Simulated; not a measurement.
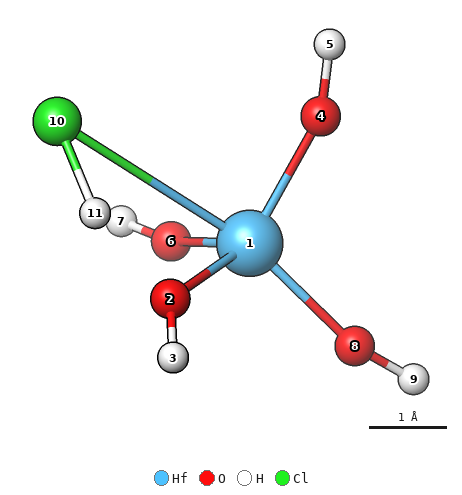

Fig. 1: The structure as given in the input (ball-and-stick view, seen at a tilt; atoms are numbered from 1 in the order of the input). Sticks mark near contacts.

**Molecular dynamics, with input and output: HfH5ClO4 (part 1 of 4)**

HfH5ClO4, computed with RKS PBE0-D4/def2-SVP.

It belongs to a series of runs on one base structure; here: dynamics from the highest image of the converged band. Figures and captions count atoms from 1; the log counts them from 0 in places.

**Input**
```yaml
crystal:
  periodic: [false, false, false]
  atoms:
    - { symbol: Hf, position_ang: [-0.14921, -0.158638, 0.132477] }
    - { symbol: O, position_ang: [-0.050115, 0.160459, 2.137184] }
    - { symbol: H, position_ang: [-0.364427, -0.263119, 2.939346] }
    - { symbol: O, position_ang: [1.555955, -0.547567, -0.673898] }
    - { symbol: H, position_ang: [2.434289, -0.386279, -1.012404] }
    - { symbol: O, position_ang: [-1.16179, 1.17882, -0.811103] }
    - { symbol: H, position_ang: [-1.394744, 2.014161, -1.210441] }
    - { symbol: O, position_ang: [-1.173342, -1.784223, 0.030486] }
    - { symbol: H, position_ang: [-1.614589, -2.533269, -0.364591] }
    - { symbol: Cl, position_ang: [1.405274, 2.363543, 1.299892] }
    - { symbol: H, position_ang: [0.752001, 1.405513, 2.045953] }
basis:
  gaussian: { orbitals: def2-SVP }
hamiltonian:
  xc: pbe0
  dispersion: d4
md:
  timestep: 0.5
  n_steps: 158
  ensemble: nve
  temperature: 100.0
  initial_velocities: maxwell_boltzmann
  seed: 10667
```

Machine: 4 threads of Intel Xeon @ 2.50GHz (Skylake/Cascade Lake), 12 GiB of memory available, shared host.

Launched with:
```bash
dft run input.yaml --threads 4 --pin off --max-ram 5120MiB --backend cpu --events-out ev --progress --plain --runs-dir out
```

**The program's output**
```
Engine: dft, x86_64-unknown-linux-gnu
Functional definition: PBE0
  parameter a = 0.25
  parameter kappa = 0.804
  parameter beta = 0.06672455060314922
  exchange = (1 - a)*pbe_x(kappa = kappa, mu = beta*pi^2/3) + a*exact_x
  correlation = pbe_c(beta = beta)
1343 factors; integrals over basis functions are off by at most 2.7e-4 eV
mean field evaluation 1: about -22066.1434 eV, gradient 9.8e1 eV
mean field evaluation 2: about -22022.9817 eV, gradient 1.8e2 eV
mean field evaluation 4: about -22082.6930 eV, gradient 6.7e0 eV
mean field evaluation 8: about -22082.8272 eV, gradient 3.1e-1 eV
mean field evaluation 16: about -22082.8274 eV, gradient 8.6e-5 eV
mean field -22082.82739044 eV, -811.5289383207 hartree, gradient 8.6e-5 eV, S^2 0.000000; 0 other end points of the search recorded, 0 dependent functions left out
the calculation of the forces begins
reference -22082.82745353 eV, -811.5289406391 hartree; 33, 33 occupied and 98, 98 virtual orbitals, 1343 factors
md step     0: t =     0.00 fs  T =   100.0 K  F+E_penalty+E_count = -22083.02981521 eV  E_kin = 0.116334 eV  conserved = -22082.91348121 eV  (27 SCF iters)
these checks for a lower state are left out or cut short: starts, cluster_reference, orbital_swaps, neighbouring_geometries, increment
1343 factors; integrals over basis functions are off by at most 2.6e-4 eV
mean field -22082.82537502 eV, -811.5288642553 hartree, gradient 1.4e-5 eV, S^2 0.000000; 0 other end points of the search recorded, 0 dependent functions left out
the calculation of the forces begins
reference -22082.82543811 eV, -811.5288665739 hartree; 33, 33 occupied and 98, 98 virtual orbitals, 1343 factors
md step     1: t =     0.50 fs  T =    98.3 K  F+E_penalty+E_count = -22083.02777990 eV  E_kin = 0.114362 eV  conserved = -22082.91341764 eV  (32 SCF iters)
[... from here on the SCF iterations and repeated set-up lines of each step are left out, up to the last step ...]
md step     2: t =     1.00 fs  T =    94.2 K  F+E_penalty+E_count = -22083.02278453 eV  E_kin = 0.109539 eV  conserved = -22082.91324593 eV  (32 SCF iters)
md step     3: t =     1.50 fs  T =    89.8 K  F+E_penalty+E_count = -22083.01748084 eV  E_kin = 0.104416 eV  conserved = -22082.91306456 eV  (32 SCF iters)
md step     4: t =     2.00 fs  T =    87.4 K  F+E_penalty+E_count = -22083.01464768 eV  E_kin = 0.101661 eV  conserved = -22082.91298642 eV  (31 SCF iters)
md step     5: t =     2.50 fs  T =    88.0 K  F+E_penalty+E_count = -22083.01548502 eV  E_kin = 0.102425 eV  conserved = -22082.91305967 eV  (31 SCF iters)
md step     6: t =     3.00 fs  T =    90.8 K  F+E_penalty+E_count = -22083.01888834 eV  E_kin = 0.105655 eV  conserved = -22082.91323290 eV  (31 SCF iters)
md step     7: t =     3.50 fs  T =    93.5 K  F+E_penalty+E_count = -22083.02221410 eV  E_kin = 0.108818 eV  conserved = -22082.91339635 eV  (32 SCF iters)
md step     8: t =     4.00 fs  T =    94.1 K  F+E_penalty+E_count = -22083.02293979 eV  E_kin = 0.109482 eV  conserved = -22082.91345817 eV  (32 SCF iters)
md step     9: t =     4.50 fs  T =    91.7 K  F+E_penalty+E_count = -22083.02008429 eV  E_kin = 0.106691 eV  conserved = -22082.91339326 eV  (32 SCF iters)
md step    10: t =     5.00 fs  T =    87.1 K  F+E_penalty+E_count = -22083.01462416 eV  E_kin = 0.101381 eV  conserved = -22082.91324363 eV  (32 SCF iters)
md step    11: t =     5.50 fs  T =    82.3 K  F+E_penalty+E_count = -22083.00886396 eV  E_kin = 0.095776 eV  conserved = -22082.91308781 eV  (32 SCF iters)
md step    12: t =     6.00 fs  T =    79.3 K  F+E_penalty+E_count = -22083.00521700 eV  E_kin = 0.092214 eV  conserved = -22082.91300276 eV  (32 SCF iters)
md step    13: t =     6.50 fs  T =    79.1 K  F+E_penalty+E_count = -22083.00499816 eV  E_kin = 0.091967 eV  conserved = -22082.91303118 eV  (32 SCF iters)
md step    14: t =     7.00 fs  T =    81.3 K  F+E_penalty+E_count = -22083.00775461 eV  E_kin = 0.094592 eV  conserved = -22082.91316285 eV  (32 SCF iters)
md step    15: t =     7.50 fs  T =    84.3 K  F+E_penalty+E_count = -22083.01143708 eV  E_kin = 0.098102 eV  conserved = -22082.91333513 eV  (32 SCF iters)
md step    16: t =     8.00 fs  T =    85.9 K  F+E_penalty+E_count = -22083.01338426 eV  E_kin = 0.099926 eV  conserved = -22082.91345870 eV  (32 SCF iters)
md step    17: t =     8.50 fs  T =    84.5 K  F+E_penalty+E_count = -22083.01171137 eV  E_kin = 0.098251 eV  conserved = -22082.91346072 eV  (29 SCF iters)
md step    18: t =     9.00 fs  T =    80.0 K  F+E_penalty+E_count = -22083.00641981 eV  E_kin = 0.093090 eV  conserved = -22082.91333010 eV  (32 SCF iters)
md step    19: t =     9.50 fs  T =    74.3 K  F+E_penalty+E_count = -22082.99953923 eV  E_kin = 0.086403 eV  conserved = -22082.91313665 eV  (32 SCF iters)
md step    20: t =    10.00 fs  T =    69.7 K  F+E_penalty+E_count = -22082.99404162 eV  E_kin = 0.081045 eV  conserved = -22082.91299680 eV  (33 SCF iters)
md step    21: t =    10.50 fs  T =    68.0 K  F+E_penalty+E_count = -22082.99206539 eV  E_kin = 0.079067 eV  conserved = -22082.91299815 eV  (33 SCF iters)
md step    22: t =    11.00 fs  T =    69.2 K  F+E_penalty+E_count = -22082.99360067 eV  E_kin = 0.080466 eV  conserved = -22082.91313477 eV  (32 SCF iters)
md step    23: t =    11.50 fs  T =    71.6 K  F+E_penalty+E_count = -22082.99656932 eV  E_kin = 0.083254 eV  conserved = -22082.91331565 eV  (32 SCF iters)
md step    24: t =    12.00 fs  T =    72.9 K  F+E_penalty+E_count = -22082.99819099 eV  E_kin = 0.084758 eV  conserved = -22082.91343283 eV  (32 SCF iters)
md step    25: t =    12.50 fs  T =    71.5 K  F+E_penalty+E_count = -22082.99663353 eV  E_kin = 0.083205 eV  conserved = -22082.91342808 eV  (32 SCF iters)
md step    26: t =    13.00 fs  T =    67.6 K  F+E_penalty+E_count = -22082.99193572 eV  E_kin = 0.078622 eV  conserved = -22082.91331403 eV  (32 SCF iters)
md step    27: t =    13.50 fs  T =    62.5 K  F+E_penalty+E_count = -22082.98584120 eV  E_kin = 0.072686 eV  conserved = -22082.91315481 eV  (32 SCF iters)
md step    28: t =    14.00 fs  T =    58.3 K  F+E_penalty+E_count = -22082.98081202 eV  E_kin = 0.067781 eV  conserved = -22082.91303071 eV  (32 SCF iters)
md step    29: t =    14.50 fs  T =    56.5 K  F+E_penalty+E_count = -22082.97877208 eV  E_kin = 0.065769 eV  conserved = -22082.91300325 eV  (32 SCF iters)
md step    30: t =    15.00 fs  T =    57.6 K  F+E_penalty+E_count = -22082.98014109 eV  E_kin = 0.067052 eV  conserved = -22082.91308924 eV  (32 SCF iters)
md step    31: t =    15.50 fs  T =    60.5 K  F+E_penalty+E_count = -22082.98357705 eV  E_kin = 0.070326 eV  conserved = -22082.91325077 eV  (32 SCF iters)
md step    32: t =    16.00 fs  T =    62.9 K  F+E_penalty+E_count = -22082.98657910 eV  E_kin = 0.073171 eV  conserved = -22082.91340785 eV  (32 SCF iters)
md step    33: t =    16.50 fs  T =    63.0 K  F+E_penalty+E_count = -22082.98673876 eV  E_kin = 0.073265 eV  conserved = -22082.91347395 eV  (32 SCF iters)
md step    34: t =    17.00 fs  T =    59.9 K  F+E_penalty+E_count = -22082.98307288 eV  E_kin = 0.069669 eV  conserved = -22082.91340360 eV  (32 SCF iters)
md step    35: t =    17.50 fs  T =    54.6 K  F+E_penalty+E_count = -22082.97669985 eV  E_kin = 0.063472 eV  conserved = -22082.91322800 eV  (32 SCF iters)
md step    36: t =    18.00 fs  T =    49.2 K  F+E_penalty+E_count = -22082.97033066 eV  E_kin = 0.057282 eV  conserved = -22082.91304909 eV  (28 SCF iters)
md step    37: t =    18.50 fs  T =    46.2 K  F+E_penalty+E_count = -22082.96670712 eV  E_kin = 0.053729 eV  conserved = -22082.91297783 eV  (32 SCF iters)
md step    38: t =    19.00 fs  T =    46.3 K  F+E_penalty+E_count = -22082.96692455 eV  E_kin = 0.053868 eV  conserved = -22082.91305612 eV  (32 SCF iters)
md step    39: t =    19.50 fs  T =    48.6 K  F+E_penalty+E_count = -22082.96979685 eV  E_kin = 0.056569 eV  conserved = -22082.91322804 eV  (32 SCF iters)
md step    40: t =    20.00 fs  T =    51.0 K  F+E_penalty+E_count = -22082.97268815 eV  E_kin = 0.059303 eV  conserved = -22082.91338541 eV  (32 SCF iters)
md step    41: t =    20.50 fs  T =    51.3 K  F+E_penalty+E_count = -22082.97315015 eV  E_kin = 0.059707 eV  conserved = -22082.91344285 eV  (32 SCF iters)
md step    42: t =    21.00 fs  T =    48.9 K  F+E_penalty+E_count = -22082.97025484 eV  E_kin = 0.056875 eV  conserved = -22082.91337987 eV  (32 SCF iters)
md step    43: t =    21.50 fs  T =    44.4 K  F+E_penalty+E_count = -22082.96494162 eV  E_kin = 0.051703 eV  conserved = -22082.91323836 eV  (32 SCF iters)
md step    44: t =    22.00 fs  T =    39.8 K  F+E_penalty+E_count = -22082.95938821 eV  E_kin = 0.046296 eV  conserved = -22082.91309262 eV  (32 SCF iters)
md step    45: t =    22.50 fs  T =    36.8 K  F+E_penalty+E_count = -22082.95585294 eV  E_kin = 0.042838 eV  conserved = -22082.91301460 eV  (32 SCF iters)
md step    46: t =    23.00 fs  T =    36.5 K  F+E_penalty+E_count = -22082.95554363 eV  E_kin = 0.042499 eV  conserved = -22082.91304427 eV  (32 SCF iters)
md step    47: t =    23.50 fs  T =    38.5 K  F+E_penalty+E_count = -22082.95799285 eV  E_kin = 0.044822 eV  conserved = -22082.91317121 eV  (32 SCF iters)
md step    48: t =    24.00 fs  T =    41.2 K  F+E_penalty+E_count = -22082.96122951 eV  E_kin = 0.047894 eV  conserved = -22082.91333521 eV  (32 SCF iters)
md step    49: t =    24.50 fs  T =    42.4 K  F+E_penalty+E_count = -22082.96272898 eV  E_kin = 0.049279 eV  conserved = -22082.91344980 eV  (32 SCF iters)
md step    50: t =    25.00 fs  T =    40.7 K  F+E_penalty+E_count = -22082.96075638 eV  E_kin = 0.047311 eV  conserved = -22082.91344503 eV  (32 SCF iters)
md step    51: t =    25.50 fs  T =    36.2 K  F+E_penalty+E_count = -22082.95542843 eV  E_kin = 0.042116 eV  conserved = -22082.91331258 eV  (32 SCF iters)
md step    52: t =    26.00 fs  T =    30.7 K  F+E_penalty+E_count = -22082.94881099 eV  E_kin = 0.035688 eV  conserved = -22082.91312337 eV  (32 SCF iters)
md step    53: t =    26.50 fs  T =    26.5 K  F+E_penalty+E_count = -22082.94381486 eV  E_kin = 0.030823 eV  conserved = -22082.91299212 eV  (32 SCF iters)
md step    54: t =    27.00 fs  T =    25.3 K  F+E_penalty+E_count = -22082.94245289 eV  E_kin = 0.029453 eV  conserved = -22082.91300018 eV  (28 SCF iters)
md step    55: t =    27.50 fs  T =    27.1 K  F+E_penalty+E_count = -22082.94460929 eV  E_kin = 0.031472 eV  conserved = -22082.91313737 eV  (32 SCF iters)
md step    56: t =    28.00 fs  T =    30.0 K  F+E_penalty+E_count = -22082.94818557 eV  E_kin = 0.034872 eV  conserved = -22082.91331323 eV  (32 SCF iters)
md step    57: t =    28.50 fs  T =    31.8 K  F+E_penalty+E_count = -22082.95046032 eV  E_kin = 0.037035 eV  conserved = -22082.91342500 eV  (32 SCF iters)
md step    58: t =    29.00 fs  T =    31.2 K  F+E_penalty+E_count = -22082.94966623 eV  E_kin = 0.036247 eV  conserved = -22082.91341972 eV  (32 SCF iters)
md step    59: t =    29.50 fs  T =    28.0 K  F+E_penalty+E_count = -22082.94583640 eV  E_kin = 0.032525 eV  conserved = -22082.91331144 eV  (32 SCF iters)
md step    60: t =    30.00 fs  T =    23.6 K  F+E_penalty+E_count = -22082.94061719 eV  E_kin = 0.027456 eV  conserved = -22082.91316133 eV  (32 SCF iters)
md step    61: t =    30.50 fs  T =    20.0 K  F+E_penalty+E_count = -22082.93632778 eV  E_kin = 0.023283 eV  conserved = -22082.91304431 eV  (32 SCF iters)
md step    62: t =    31.00 fs  T =    18.7 K  F+E_penalty+E_count = -22082.93478502 eV  E_kin = 0.021768 eV  conserved = -22082.91301729 eV  (24 SCF iters)
md step    63: t =    31.50 fs  T =    20.0 K  F+E_penalty+E_count = -22082.93640517 eV  E_kin = 0.023309 eV  conserved = -22082.91309629 eV  (25 SCF iters)
md step    64: t =    32.00 fs  T =    23.0 K  F+E_penalty+E_count = -22082.93995997 eV  E_kin = 0.026714 eV  conserved = -22082.91324635 eV  (32 SCF iters)
md step    65: t =    32.50 fs  T =    25.6 K  F+E_penalty+E_count = -22082.94313594 eV  E_kin = 0.029744 eV  conserved = -22082.91339237 eV  (32 SCF iters)
md step    66: t =    33.00 fs  T =    26.0 K  F+E_penalty+E_count = -22082.94371146 eV  E_kin = 0.030260 eV  conserved = -22082.91345162 eV  (33 SCF iters)
md step    67: t =    33.50 fs  T =    23.6 K  F+E_penalty+E_count = -22082.94082515 eV  E_kin = 0.027445 eV  conserved = -22082.91338064 eV  (32 SCF iters)
md step    68: t =    34.00 fs  T =    19.3 K  F+E_penalty+E_count = -22082.93561883 eV  E_kin = 0.022409 eV  conserved = -22082.91321026 eV  (32 SCF iters)
md step    69: t =    34.50 fs  T =    15.2 K  F+E_penalty+E_count = -22082.93073493 eV  E_kin = 0.017695 eV  conserved = -22082.91303963 eV  (24 SCF iters)
md step    70: t =    35.00 fs  T =    13.6 K  F+E_penalty+E_count = -22082.92879730 eV  E_kin = 0.015822 eV  conserved = -22082.91297526 eV  (25 SCF iters)
md step    71: t =    35.50 fs  T =    15.2 K  F+E_penalty+E_count = -22082.93079577 eV  E_kin = 0.017740 eV  conserved = -22082.91305603 eV  (25 SCF iters)
md step    72: t =    36.00 fs  T =    19.1 K  F+E_penalty+E_count = -22082.93549660 eV  E_kin = 0.022270 eV  conserved = -22082.91322639 eV  (24 SCF iters)
md step    73: t =    36.50 fs  T =    23.1 K  F+E_penalty+E_count = -22082.94027402 eV  E_kin = 0.026893 eV  conserved = -22082.91338114 eV  (25 SCF iters)
md step    74: t =    37.00 fs  T =    25.2 K  F+E_penalty+E_count = -22082.94270582 eV  E_kin = 0.029268 eV  conserved = -22082.91343786 eV  (28 SCF iters)
md step    75: t =    37.50 fs  T =    24.5 K  F+E_penalty+E_count = -22082.94185769 eV  E_kin = 0.028480 eV  conserved = -22082.91337787 eV  (25 SCF iters)
md step    76: t =    38.00 fs  T =    21.8 K  F+E_penalty+E_count = -22082.93860774 eV  E_kin = 0.025366 eV  conserved = -22082.91324185 eV  (25 SCF iters)
md step    77: t =    38.50 fs  T =    18.9 K  F+E_penalty+E_count = -22082.93503865 eV  E_kin = 0.021938 eV  conserved = -22082.91310042 eV  (25 SCF iters)
md step    78: t =    39.00 fs  T =    17.5 K  F+E_penalty+E_count = -22082.93333589 eV  E_kin = 0.020314 eV  conserved = -22082.91302180 eV  (25 SCF iters)
md step    79: t =    39.50 fs  T =    18.6 K  F+E_penalty+E_count = -22082.93471449 eV  E_kin = 0.021670 eV  conserved = -22082.91304443 eV  (25 SCF iters)
md step    80: t =    40.00 fs  T =    22.1 K  F+E_penalty+E_count = -22082.93881711 eV  E_kin = 0.025657 eV  conserved = -22082.91316028 eV  (25 SCF iters)
md step    81: t =    40.50 fs  T =    26.2 K  F+E_penalty+E_count = -22082.94384978 eV  E_kin = 0.030535 eV  conserved = -22082.91331428 eV  (33 SCF iters)
md step    82: t =    41.00 fs  T =    29.3 K  F+E_penalty+E_count = -22082.94745283 eV  E_kin = 0.034028 eV  conserved = -22082.91342492 eV  (32 SCF iters)
md step    83: t =    41.50 fs  T =    29.7 K  F+E_penalty+E_count = -22082.94796704 eV  E_kin = 0.034543 eV  conserved = -22082.91342412 eV  (32 SCF iters)
md step    84: t =    42.00 fs  T =    27.6 K  F+E_penalty+E_count = -22082.94546453 eV  E_kin = 0.032163 eV  conserved = -22082.91330144 eV  (32 SCF iters)
md step    85: t =    42.50 fs  T =    24.7 K  F+E_penalty+E_count = -22082.94187582 eV  E_kin = 0.028753 eV  conserved = -22082.91312316 eV  (32 SCF iters)
md step    86: t =    43.00 fs  T =    23.2 K  F+E_penalty+E_count = -22082.93995357 eV  E_kin = 0.026954 eV  conserved = -22082.91299958 eV  (32 SCF iters)
md step    87: t =    43.50 fs  T =    24.6 K  F+E_penalty+E_count = -22082.94159521 eV  E_kin = 0.028585 eV  conserved = -22082.91301047 eV  (32 SCF iters)
md step    88: t =    44.00 fs  T =    28.8 K  F+E_penalty+E_count = -22082.94663944 eV  E_kin = 0.033493 eV  conserved = -22082.91314668 eV  (32 SCF iters)
md step    89: t =    44.50 fs  T =    34.1 K  F+E_penalty+E_count = -22082.95299680 eV  E_kin = 0.039676 eV  conserved = -22082.91332041 eV  (32 SCF iters)
md step    90: t =    45.00 fs  T =    38.3 K  F+E_penalty+E_count = -22082.95797015 eV  E_kin = 0.044539 eV  conserved = -22082.91343124 eV  (32 SCF iters)
md step    91: t =    45.50 fs  T =    39.9 K  F+E_penalty+E_count = -22082.95979619 eV  E_kin = 0.046369 eV  conserved = -22082.91342729 eV  (33 SCF iters)
md step    92: t =    46.00 fs  T =    38.8 K  F+E_penalty+E_count = -22082.95847560 eV  E_kin = 0.045153 eV  conserved = -22082.91332223 eV  (32 SCF iters)
md step    93: t =    46.50 fs  T =    36.5 K  F+E_penalty+E_count = -22082.95559413 eV  E_kin = 0.042419 eV  conserved = -22082.91317520 eV  (30 SCF iters)
md step    94: t =    47.00 fs  T =    34.7 K  F+E_penalty+E_count = -22082.95341461 eV  E_kin = 0.040356 eV  conserved = -22082.91305815 eV  (32 SCF iters)
md step    95: t =    47.50 fs  T =    35.0 K  F+E_penalty+E_count = -22082.95374806 eV  E_kin = 0.040722 eV  conserved = -22082.91302605 eV  (32 SCF iters)
```

The PBE0-D4/def2-SVP dynamics run behind this (11 atoms in its input) took 12 min of wall time on 4 threads of Intel Xeon Platinum 8175M (Skylake/Cascade Lake). The machine was shared, so the time is rough. The program was a development build.
